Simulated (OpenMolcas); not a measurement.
**Excited-state calculation of CH$_{5}$AlO$_{2}$**

The run: excited-state calculation of CH$_{5}$AlO$_{2}$. Method and program: CASPT2/ANO-R1, sfX2C (OpenMolcas 26.06).

The run did not end well. The geometry comes from this level: PBE0-D4/def2-TZVP.

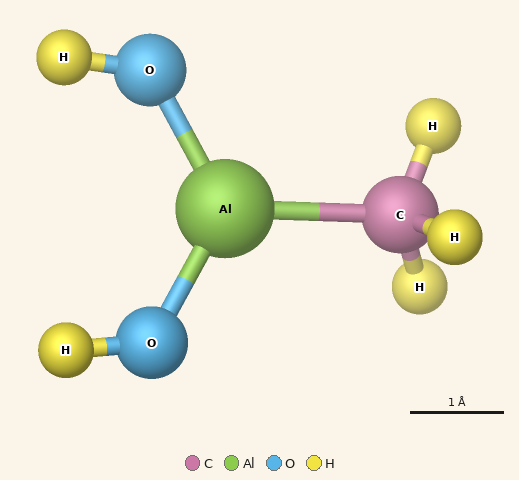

Fig. 1: The structure as given in the input (ball-and-stick view, seen at a tilt). Sticks mark near contacts. Bond lengths as drawn: Al–C 1.93 Å, Al–O 1.70 Å, C–H 1.09 Å and H–O 0.95 Å.

### The input
```
&GATEWAY
  COORD
  9
  bohr
  C     -0.04745102     2.09725585    -1.95414689
  Al    -0.00243775    -0.57241694     0.53976247
  O      1.80986630    -3.16126614    -0.01269896
  O     -1.76451287    -0.24859347     3.20146062
  H     -0.42891114     1.34614640    -3.84049040
  H     -1.47521470     3.52152353    -1.51884848
  H      1.78737856     3.04472673    -2.04978593
  H      1.98105659    -4.57752139     1.09097669
  H     -1.85975507    -1.44989237     4.54377088
  BASIS=ANO-R1
  GROUP=NoSym
  RICD

&SEWARD

&RASSCF
  FILEORB=$CurrDir/step2.RasOrb
  SPIN=1
  NACTEL=2 0 0
  INACTIVE=19
  RAS2=2
  CIROOT=3 3 1
  ORBLISTING=Nothing
  ORBAPPEAR=Compact

&CASPT2
  MULTISTATE=all
```

Launched with:
```bash
export MOLCAS_MEM=2
pymolcas step14.input > step14.log
```

### Log
```
--- Start Module: gateway ---

                                              &GATEWAY

                       available to each process: 2.0 MB of memory, 1 thread

---------------------------------------------------------------------------------------------
  Nr.	 Label		Type		Offset		Length	   Atime	  Address
---------------------------------------------------------------------------------------------
  1	FILETABL    	CHAR	-41090475721304	       26929           5	[0x55558b74d0b0]
  2	DBSC        	CHAR	    -297833208	     1456001          58	[0x7ab498e9c010]
---------------------------------------------------------------------------------------------
Maximal available memory for Molcas = 517070
 ?mma_allo_?D: error: out-of-memory
 label: Shells
  available (kB):          517
  required  (kB):          792

--- Stop Module: gateway /rc=-6 ---

.########################.
.# Non-zero return code #.
.########################.

    Timing: Wall=0.03 User=0.02 System=0.01
```

### Outcome

| quantity | value |
| --- | --- |
| outcome | ended with an error |
| hardware | 1 thread of Intel Xeon (Granite Rapids), 64 GiB of memory available, shared host |
| peak memory | 0.083 GiB |

### Diagnosis

Some settings of this run were drawn to be unusual or wrong (mem set to 2 (from default)). The run ended with an error.

Timing: the OpenMolcas run behind this (9 atoms in its input) lasted 0.18 s of wall time on one thread of Intel Xeon 6975P-C (Granite Rapids). The machine was shared with other jobs.
